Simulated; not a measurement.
# Geometry relaxation of CHBr$_{2}$F (charge +1)

CHBr$_{2}$F, charge +1, multiplicity 2, computed with HF/3-21G, UHF.

The geometry was optimised with HF/3-21G.

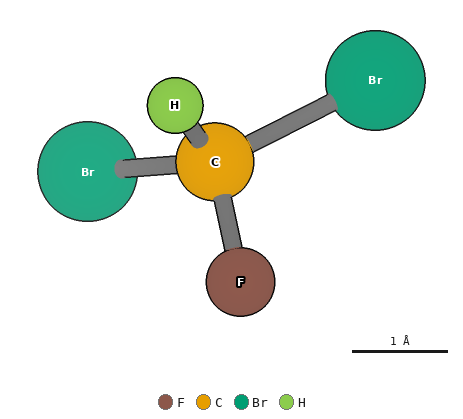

*The structure as given in the input (ball-and-stick view, seen at a tilt).*

**Results in brief**

| quantity | value |
| --- | --- |
| outcome | converged |
| total energy | −5256.852218 hartree |
| basis functions | 66 |
| largest force | 0.012 eV/Å |
| ⟨S²⟩ | 0.753 |
| SCF solution under orbital rotations | stable |
| hardware | 1 thread of Arm Neoverse V1, 24 GiB of memory available, shared host |
| wall time | 56 s |
| peak memory | 0.22 GiB |

**Input file**
```yaml
crystal:
  periodic: [false, false, false]
  atoms:
    - symbol: F
      position_ang: [-0.610731, -0.187988, 1.284029]
    - symbol: C
      position_ang: [-0.044004, 0.134491, 0.081604]
    - symbol: Br
      position_ang: [1.821619, -0.517826, 0.055978]
    - symbol: Br
      position_ang: [-1.148379, -0.623074, -1.372071]
    - symbol: H
      position_ang: [-0.018505, 1.194407, -0.049541]
basis:
  gaussian: {orbitals: 3-21G.json}
total_charge: 1
magnetization: {spin_polarized: true, initial_magnetization: 1}
hamiltonian: {xc: hf}
relax: {}
```

Launch command:
```bash
dft run input.yaml --threads 1 --pin off --max-ram 3480MiB --events-out events.jsonl --progress --plain --runs-dir runs
```

**What the program printed**
```
The last accepted step is kept in runs//last_step.txt (removed where the run ends without a failure and the disk answers)
Functional definition: HF
  name "HF"
  exchange = exact_x
  correlation = 0
694 factors; integrals over basis functions are off by at most 5.9e-4 eV
mean field evaluation 1: about -143042.6165 eV, gradient 2.7e1 eV
mean field evaluation 2: about -143042.6193 eV, gradient 2.7e1 eV
mean field evaluation 4: about -143045.4823 eV, gradient 1.8e0 eV
mean field evaluation 8: about -143045.5681 eV, gradient 1.3e-1 eV
mean field evaluation 16: about -143045.5699 eV, gradient 1.2e-2 eV
mean field evaluation 32: about -143045.7050 eV, gradient 2.0e0 eV
mean field evaluation 64: about -143045.6802 eV, gradient 4.3e-1 eV
mean field evaluation 96: about -143045.7067 eV, gradient 6.9e-1 eV
mean field evaluation 128: about -143045.7815 eV, gradient 9.9e-2 eV
mean field evaluation 160: about -143044.3884 eV, gradient 2.1e-1 eV
mean field evaluation 192: about -143043.6986 eV, gradient 6.5e0 eV
mean field -143045.78640675 eV, -5256.8356905318 hartree, gradient 1.1e-5 eV, S^2 0.758591; 6 other end points of the search recorded, 0 dependent functions left out
the calculation of the forces begins
reference -143045.78640675 eV, -5256.8356905318 hartree; 43, 42 occupied and 23, 24 virtual orbitals, 694 factors
WARN: the results are in doubt because the forces break the atoms' symmetry
relax step   1: F+E_penalty+E_count = -143045.78640675 eV  Δ(F+E_penalty+E_count) = +0.000e0 eV  max|allowed force component| = 2.512e0 eV/Å  Δτ_max = 0.0000 Å  (346 SCF iters, accepted)
these checks for a lower state are left out or cut short: starts, cluster_reference, orbital_swaps, neighbouring_geometries, increment
694 factors; integrals over basis functions are off by at most 5.9e-4 eV
mean field -143045.93499922 eV, -5256.8411512041 hartree, gradient 8.9e-7 eV, S^2 0.758648; 0 other end points of the search recorded, 0 dependent functions left out
the calculation of the forces begins
reference -143045.93499922 eV, -5256.8411512041 hartree; 43, 42 occupied and 23, 24 virtual orbitals, 694 factors
relax step   2: F+E_penalty+E_count = -143045.93499922 eV  Δ(F+E_penalty+E_count) = -1.486e-1 eV  max|allowed force component| = 1.454e0 eV/Å  Δτ_max = 0.1115 Å  (84 SCF iters, accepted)
these checks for a lower state are left out or cut short: starts, cluster_reference, orbital_swaps, neighbouring_geometries, increment
694 factors; integrals over basis functions are off by at most 5.9e-4 eV
mean field -143046.06297306 eV, -5256.8458541560 hartree, gradient 2.7e-7 eV, S^2 0.766822; 0 other end points of the search recorded, 0 dependent functions left out
the calculation of the forces begins
reference -143046.06297306 eV, -5256.8458541560 hartree; 43, 42 occupied and 23, 24 virtual orbitals, 694 factors
relax step   3: F+E_penalty+E_count = -143046.06297306 eV  Δ(F+E_penalty+E_count) = -1.280e-1 eV  max|allowed force component| = 1.625e0 eV/Å  Δτ_max = 0.1835 Å  (91 SCF iters, accepted)
these checks for a lower state are left out or cut short: starts, cluster_reference, orbital_swaps, neighbouring_geometries, increment
694 factors; integrals over basis functions are off by at most 5.7e-4 eV
mean field evaluation 224: about -143046.1640 eV, gradient 1.8e-2 eV
mean field -143046.16404967 eV, -5256.8495686529 hartree, gradient 6.0e-6 eV, S^2 0.762436; 0 other end points of the search recorded, 0 dependent functions left out
the calculation of the forces begins
reference -143046.16404967 eV, -5256.8495686529 hartree; 43, 42 occupied and 23, 24 virtual orbitals, 694 factors
relax step   4: F+E_penalty+E_count = -143046.16404967 eV  Δ(F+E_penalty+E_count) = -1.011e-1 eV  max|allowed force component| = 1.025e0 eV/Å  Δτ_max = 0.1497 Å  (71 SCF iters, accepted)
these checks for a lower state are left out or cut short: starts, cluster_reference, orbital_swaps, neighbouring_geometries, increment
694 factors; integrals over basis functions are off by at most 5.7e-4 eV
mean field -143046.20189648 eV, -5256.8509594975 hartree, gradient 1.0e-8 eV, S^2 0.758013; 0 other end points of the search recorded, 0 dependent functions left out
the calculation of the forces begins
reference -143046.20189648 eV, -5256.8509594975 hartree; 43, 42 occupied and 23, 24 virtual orbitals, 694 factors
relax step   5: F+E_penalty+E_count = -143046.20189648 eV  Δ(F+E_penalty+E_count) = -3.785e-2 eV  max|allowed force component| = 9.969e-1 eV/Å  Δτ_max = 0.1297 Å  (117 SCF iters, accepted)
these checks for a lower state are left out or cut short: starts, cluster_reference, orbital_swaps, neighbouring_geometries, increment
694 factors; integrals over basis functions are off by at most 5.9e-4 eV
mean field evaluation 256: about -143046.2211 eV, gradient 1.8e-2 eV
mean field -143046.22111366 eV, -5256.8516657158 hartree, gradient 1.5e-8 eV, S^2 0.753195; 0 other end points of the search recorded, 0 dependent functions left out
the calculation of the forces begins
reference -143046.22111366 eV, -5256.8516657158 hartree; 43, 42 occupied and 23, 24 virtual orbitals, 694 factors
relax step   6: F+E_penalty+E_count = -143046.22111366 eV  Δ(F+E_penalty+E_count) = -1.922e-2 eV  max|allowed force component| = 7.392e-1 eV/Å  Δτ_max = 0.1393 Å  (107 SCF iters, accepted)
these checks for a lower state are left out or cut short: starts, cluster_reference, orbital_swaps, neighbouring_geometries, increment
694 factors; integrals over basis functions are off by at most 6.0e-4 eV
mean field -143046.23068945 eV, -5256.8520176197 hartree, gradient 2.3e-8 eV, S^2 0.753811; 0 other end points of the search recorded, 0 dependent functions left out
the calculation of the forces begins
reference -143046.23068945 eV, -5256.8520176197 hartree; 43, 42 occupied and 23, 24 virtual orbitals, 694 factors
relax step   7: F+E_penalty+E_count = -143046.23068945 eV  Δ(F+E_penalty+E_count) = -9.576e-3 eV  max|allowed force component| = 1.896e-1 eV/Å  Δτ_max = 0.0231 Å  (95 SCF iters, accepted)
these checks for a lower state are left out or cut short: starts, cluster_reference, orbital_swaps, neighbouring_geometries, increment
694 factors; integrals over basis functions are off by at most 6.1e-4 eV
mean field evaluation 288: about -143046.2358 eV, gradient 6.2e-6 eV
mean field -143046.23576154 eV, -5256.8522040155 hartree, gradient 6.2e-6 eV, S^2 0.753162; 0 other end points of the search recorded, 0 dependent functions left out
the calculation of the forces begins
reference -143046.23576154 eV, -5256.8522040155 hartree; 43, 42 occupied and 23, 24 virtual orbitals, 694 factors
relax step   8: F+E_penalty+E_count = -143046.23576154 eV  Δ(F+E_penalty+E_count) = -5.072e-3 eV  max|allowed force component| = 5.603e-2 eV/Å  Δτ_max = 0.0571 Å  (60 SCF iters, accepted)
these checks for a lower state are left out or cut short: starts, cluster_reference, orbital_swaps, neighbouring_geometries, increment
694 factors; integrals over basis functions are off by at most 6.1e-4 eV
mean field -143046.23609168 eV, -5256.8522161481 hartree, gradient 3.2e-6 eV, S^2 0.753192; 0 other end points of the search recorded, 0 dependent functions left out
the calculation of the forces begins
reference -143046.23609168 eV, -5256.8522161481 hartree; 43, 42 occupied and 23, 24 virtual orbitals, 694 factors
relax step   9: F+E_penalty+E_count = -143046.23609168 eV  Δ(F+E_penalty+E_count) = -3.301e-4 eV  max|allowed force component| = 2.353e-2 eV/Å  Δτ_max = 0.0074 Å  (71 SCF iters, accepted)
these checks for a lower state are left out or cut short: starts, cluster_reference, orbital_swaps, neighbouring_geometries, increment
694 factors; integrals over basis functions are off by at most 6.1e-4 eV
mean field -143046.23613287 eV, -5256.8522176615 hartree, gradient 1.5e-8 eV, S^2 0.753163; 0 other end points of the search recorded, 0 dependent functions left out
the calculation of the forces begins
reference -143046.23613287 eV, -5256.8522176615 hartree; 43, 42 occupied and 23, 24 virtual orbitals, 694 factors
relax step  10: F+E_penalty+E_count = -143046.23613287 eV  Δ(F+E_penalty+E_count) = -4.118e-5 eV  max|allowed force component| = 8.817e-3 eV/Å  Δτ_max = 0.0025 Å  (96 SCF iters, accepted)
694 factors; integrals over basis functions are off by at most 6.1e-4 eV
mean field evaluation 320: about -143044.9236 eV, gradient 1.8e1 eV
mean field evaluation 352: about -143046.2272 eV, gradient 1.9e-2 eV
mean field evaluation 384: about -143046.0225 eV, gradient 5.1e-1 eV
mean field evaluation 416: about -143046.2240 eV, gradient 4.5e-2 eV
mean field evaluation 448: about -143042.7485 eV, gradient 2.5e1 eV
```

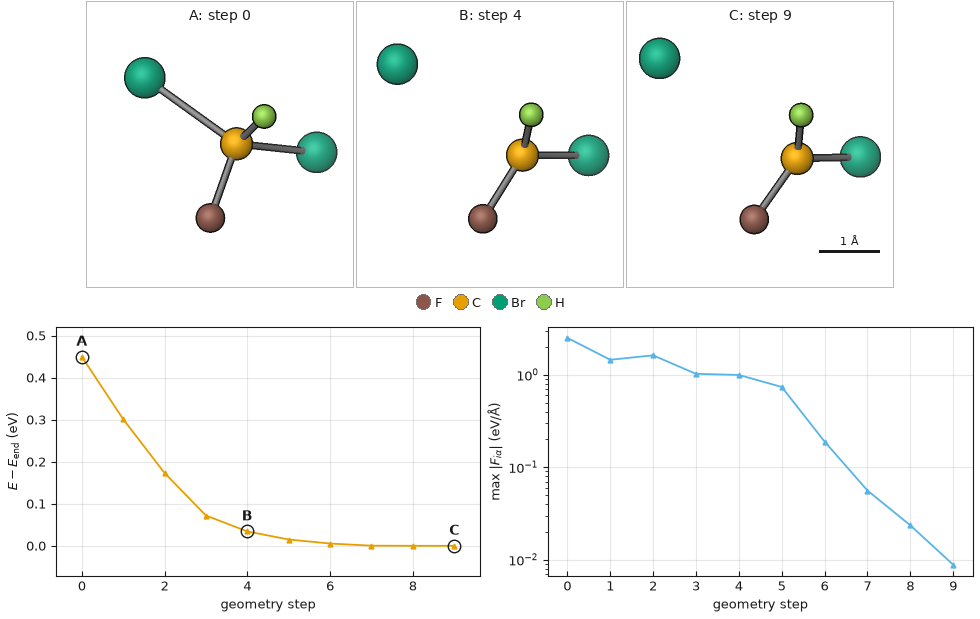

*Frames of the relaxation (ball-and-stick view, seen at a tilt) above the curves, on which the letters mark them (the first geometry is step 0 here and step 1 in the log).*

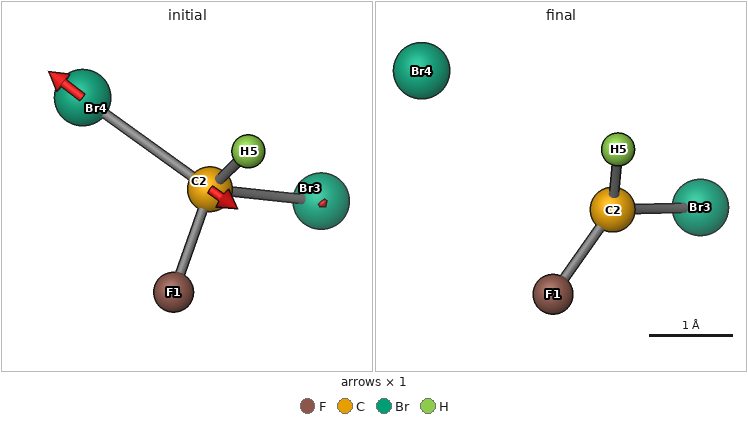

*Before (left) and after (right) the relaxation, at one scale (ball-and-stick view, seen at a tilt). The red arrows give the displacements, at true length.*

The energy falls by 0.450 eV in 9 geometry steps. Largest force component: 2.5 eV/Å at the start, 0.0088 eV/Å at the end. The atom that moves furthest after the best rigid fit is Br4 (0.54 Å). By element the largest moves are Br 0.54 Å, C 0.43 Å, F 0.07 Å, H 0.06 Å. Among the contacts that change: C2–Br4 1.977 → 2.945 Å, C2–Br3 1.977 → 1.837 Å, F1–C2 1.368 → 1.283 Å. Bonds break: C2–Br4 (1.98 → 2.94 Å). Among the angles that change: Br3–C2–H5 107.7° → 123.0°, F1–C2–Br3 108.9° → 119.5°, F1–C2–H5 110.6° → 116.7°. (Atoms are counted from 1 in the order of the input.)

```
mean field -143046.23613287 eV, -5256.8522176615 hartree, gradient 1.5e-8 eV, S^2 0.753163; 3 other end points of the search recorded, 0 dependent functions left out
the calculation of the forces begins
reference -143046.23613287 eV, -5256.8522176615 hartree; 43, 42 occupied and 23, 24 virtual orbitals, 694 factors
Total energy: -143046.23613287 eV, -5256.8522176615 hartree
Atom 0 at    -0.551875    -0.176873     1.312682 Å, force    -0.005915    -0.006506     0.008817 eV/Å
Atom 1 at     0.224181     0.269274     0.392981 Å, force     0.000533     0.006817    -0.004644 eV/Å
Atom 2 at     1.875458    -0.498546     0.153523 Å, force     0.007423    -0.004149     0.000130 eV/Å
Atom 3 at    -1.477108    -0.773118    -1.773122 Å, force    -0.001109    -0.000165    -0.000700 eV/Å
Atom 4 at    -0.070655     1.179272    -0.086065 Å, force    -0.000932     0.004003    -0.003603 eV/Å
Dipole moment:     0.431088     0.627941     0.392161 e Å
```

**Trajectory as extended XYZ (Å, eV, eV/Å), 10 frames, from step=1 to step=10**
```
5
Properties=species:S:1:pos:R:3:forces:R:3 step=1 energy=-143045.78641
F    -0.6107   -0.1880    1.2840   -0.0389  -0.0319  -0.9514
C    -0.0440    0.1345    0.0816    1.3125   0.6623   2.5118
Br    1.8216   -0.5178    0.0560   -0.3592  -0.1914  -0.3438
Br   -1.1484   -0.6231   -1.3721   -0.5801  -0.6037  -0.8698
H    -0.0185    1.1944   -0.0495   -0.3343   0.1646  -0.3468
5
Properties=species:S:1:pos:R:3:forces:R:3 step=2 energy=-143045.93500
F    -0.6582   -0.1844    1.2763    0.6902   0.2447  -0.6203
C     0.0003    0.1904    0.1453    0.0854   0.2194   1.4544
Br    1.8041   -0.5919   -0.0255   -0.4187   0.2695   0.1394
Br   -1.0689   -0.6640   -1.3588   -0.6275  -0.5139  -1.0197
H    -0.0774    1.2499   -0.0373    0.2705  -0.2197   0.0462
5
Properties=species:S:1:pos:R:3:forces:R:3 step=3 energy=-143046.06297
F    -0.6240   -0.1729    1.2997    0.5293   0.2886  -1.2275
C     0.0437    0.2168    0.1917   -0.5451  -0.0031   1.6249
Br    1.7595   -0.5642   -0.0074    0.4619  -0.1610  -0.0068
Br   -1.1486   -0.7578   -1.4949   -0.1509   0.2445   0.0310
H    -0.0306    1.2781    0.0110   -0.2951  -0.3690  -0.4216
5
Properties=species:S:1:pos:R:3:forces:R:3 step=4 energy=-143046.16405
F    -0.5928   -0.1660    1.3210    0.5163   0.1309  -0.7558
C     0.1286    0.2279    0.2909   -0.8944   0.9090   0.5255
Br    1.8028   -0.5625    0.0425    0.2103  -0.0330   0.0557
Br   -1.2491   -0.7503   -1.6056   -0.1234   0.0181  -0.0123
H    -0.0895    1.2509   -0.0489    0.2911  -1.0251   0.1870
5
Properties=species:S:1:pos:R:3:forces:R:3 step=5 energy=-143046.20190
F    -0.5757   -0.1788    1.3001    0.1240  -0.0850  -0.2236
C     0.1700    0.2269    0.3186   -0.3123   0.9969   0.1126
Br    1.8596   -0.5244    0.1187   -0.0851  -0.0237  -0.0597
Br   -1.3674   -0.7364   -1.6570   -0.0127  -0.0445  -0.0215
H    -0.0864    1.2128   -0.0804    0.2862  -0.8438   0.1922
5
Properties=species:S:1:pos:R:3:forces:R:3 step=6 energy=-143046.22111
F    -0.5669   -0.1947    1.2793    0.2557   0.0132   0.0006
C     0.2408    0.2627    0.3853   -0.7392   0.5446  -0.2166
Br    1.8922   -0.4948    0.1741    0.1188  -0.0259   0.0093
Br   -1.4831   -0.7505   -1.7335   -0.0297  -0.0464  -0.0893
H    -0.0831    1.1773   -0.1053    0.3944  -0.4855   0.2959
5
Properties=species:S:1:pos:R:3:forces:R:3 step=7 energy=-143046.23069
F    -0.5662   -0.1898    1.2826    0.1209  -0.0411  -0.0025
C     0.2243    0.2571    0.3701   -0.1896   0.1810   0.0591
Br    1.8951   -0.4939    0.1718   -0.1048   0.0287  -0.0241
Br   -1.4759   -0.7494   -1.7274    0.0025  -0.0344  -0.0531
H    -0.0775    1.1760   -0.0971    0.1710  -0.1342   0.0206
5
Properties=species:S:1:pos:R:3:forces:R:3 step=8 energy=-143046.23576
F    -0.5499   -0.1740    1.3144    0.0118  -0.0198  -0.0085
C     0.2251    0.2707    0.3923   -0.0442   0.0430   0.0240
Br    1.8749   -0.5038    0.1515   -0.0257   0.0252  -0.0079
Br   -1.4753   -0.7770   -1.7774    0.0021   0.0056   0.0070
H    -0.0748    1.1841   -0.0809    0.0560  -0.0541  -0.0147
5
Properties=species:S:1:pos:R:3:forces:R:3 step=9 energy=-143046.23609
F    -0.5504   -0.1772    1.3135   -0.0054   0.0123  -0.0071
C     0.2236    0.2702    0.3921    0.0007  -0.0235   0.0133
Br    1.8748   -0.5004    0.1536   -0.0010   0.0128  -0.0063
Br   -1.4750   -0.7725   -1.7725   -0.0024  -0.0008  -0.0011
H    -0.0730    1.1800   -0.0867    0.0081  -0.0008   0.0012
5
Properties=species:S:1:pos:R:3:forces:R:3 step=10 energy=-143046.23613
F    -0.5519   -0.1769    1.3127   -0.0059  -0.0065   0.0088
C     0.2242    0.2693    0.3930    0.0005   0.0068  -0.0046
Br    1.8755   -0.4985    0.1535    0.0074  -0.0041   0.0001
Br   -1.4771   -0.7731   -1.7731   -0.0011  -0.0002  -0.0007
H    -0.0707    1.1793   -0.0861   -0.0009   0.0040  -0.0036
```
